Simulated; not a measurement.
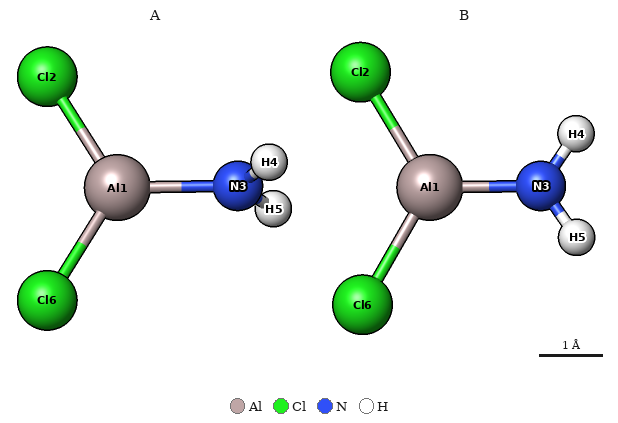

Two geometries of AlNH2Cl2, drawn at one scale. One is the start of a relaxation, the other its converged end. A ball-and-stick model, seen at a tilt.

Computed with RKS r2SCAN-D4/6-31G. Set-up: no spin polarisation; force threshold 0.02 eV/Å; at most 40 steps.

Which one is relaxed?

Structure B is the relaxed one. The run prepares the start of a later molecular dynamics calculation, from a guessed geometry. The largest moves after the best rigid fit, 1.10 Å, are those of H4 and H5. Largest moves by element: H 1.10 Å, Cl 0.41 Å, N 0.10 Å, Al 0.06 Å. Near-neighbour distances that change, for instance: Al1–N3 1.920 → 1.767 Å, Al1–Cl2 2.230 → 2.175 Å, N3–H4 1.060 → 1.012 Å. Bond angles that change, for instance: H4–N3–H5 120.0° → 112.1°, Al1–N3–H4 120.0° → 124.0°. Among other motions, groups turn about Al1–N3 by about 90°. The energy falls by 17.8 kcal/mol in 8 geometry steps. The largest force component goes from 2 to 0.0062 eV/Å.

Limits of the set-up: the basis has no polarisation functions, which atoms past neon need.

Time and hardware: the r2SCAN-D4/6-31G relaxation behind this (6 atoms in its input) took 45 s of wall time on one thread of Arm Neoverse V1, with a peak memory of 0.15 GiB. Launch command: `dft run input.yaml --threads 1 --pin off --max-ram 2048MiB --backend cpu --events-out ev --progress --plain --runs-dir out`. The host was shared, and the program was a development build.
